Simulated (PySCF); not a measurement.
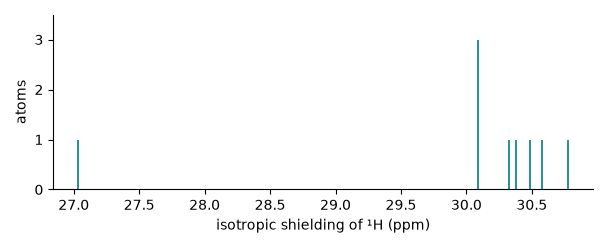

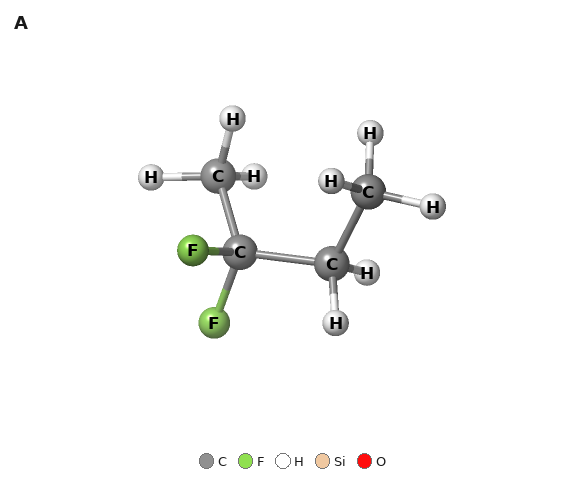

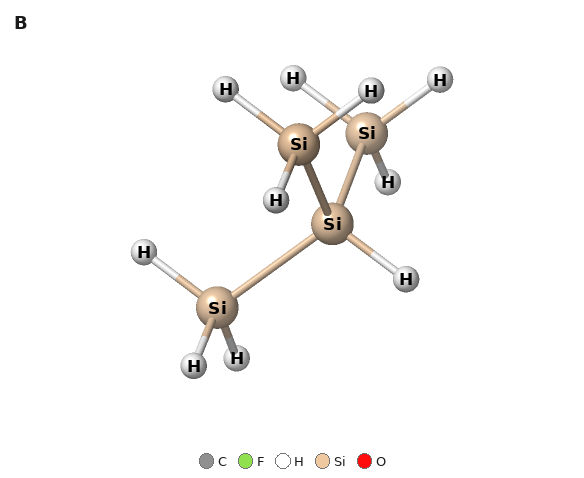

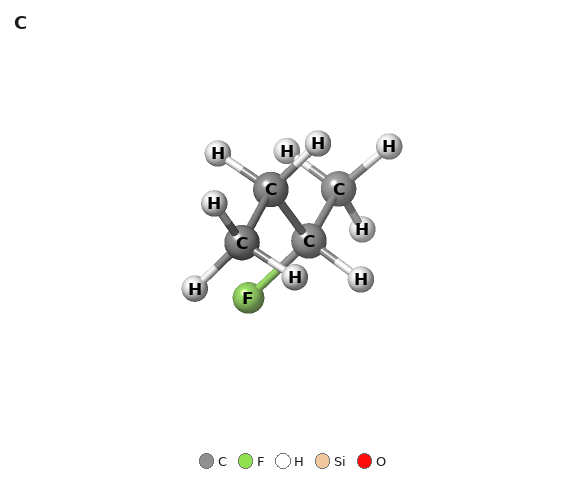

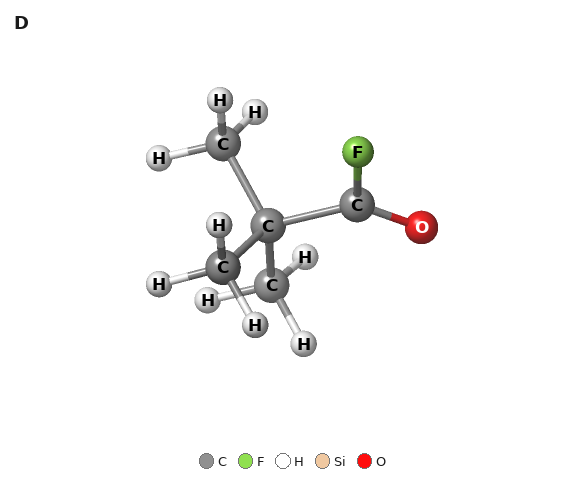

The sticks are computed shieldings of one of the molecules, for one fixed geometry (PBE0-D3(BJ)/def2-TZVP) with near-equal lines merged to their mean. Low shielding means a high chemical shift. Method: GIAO ωB97X-D/pcSseg-2 NMR shielding, non-relativistic, IEF-PCM chloroform (PySCF 2.14.0).

**Which molecule gives this pattern?**

C, `CC[C@H](C)F`. Its 9 H atoms give lines at 27.03, 30.09 (3 atoms), 30.33, 30.38, 30.49, 30.58, 30.78 ppm.

Run times: 4 timed runs behind this (wB97X-D/pcSseg-2 NMR shielding; inputs of 14 to 16 atoms) took 28 to 71 s of wall time each, on one thread of AMD EPYC 9R45 or Intel Xeon Platinum 8488C. The hosts were shared with other jobs, which can slow a run.
